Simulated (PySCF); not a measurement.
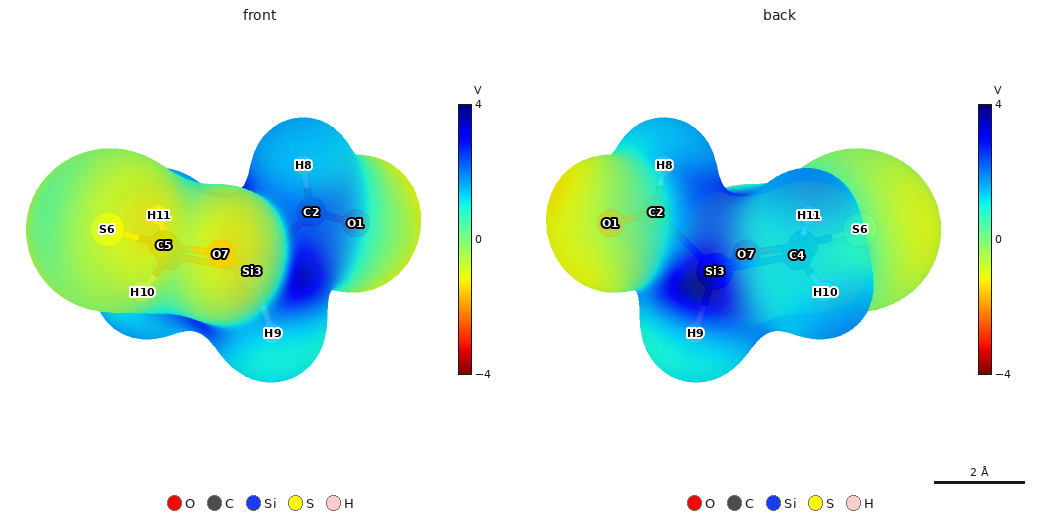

The picture shows: C3H4O2SSi. The molecular electrostatic potential painted on the density surface at 0.004 e/bohr³, seen from the front and from behind; red is negative and blue positive.

Geometry: GFN2-xTB.

Computed with B3LYP/def2-SVPD, SCF density, gas phase (PySCF 2.14.0).

```xyz
11

O    -3.1524   -0.3864   -0.3726
C    -2.1050   -0.3783    0.2156
Si   -0.5433    0.5307   -0.4212
C     1.0916   -0.4664   -0.5548
C     1.4725    0.3465    0.6491
S     2.8223    0.4012    1.5115
O     0.3690    1.0908    0.8982
H    -2.0143   -0.9152    1.1852
H    -0.7668    1.6028   -1.3727
H     1.7401   -0.2866   -1.4089
H     1.0918   -1.5365   -0.3554
```

Which sites attract a positive test charge, and which a negative one?

A positive charge is drawn to the negative regions and a negative charge to the positive ones. The most negative region (about −1.2 V, or −28 kcal/mol for a unit charge) lies over O1, S6 and O7, the most positive (about +3.7 V, or +85 kcal/mol for a unit charge) over Si3.

Run time: the TDDFT B3LYP/def2-SVPD run behind this (11 atoms in its input) took 84 s on one thread of Intel Xeon at 2.5 GHz, with a peak memory of 0.75 GiB. The host was shared with other jobs.
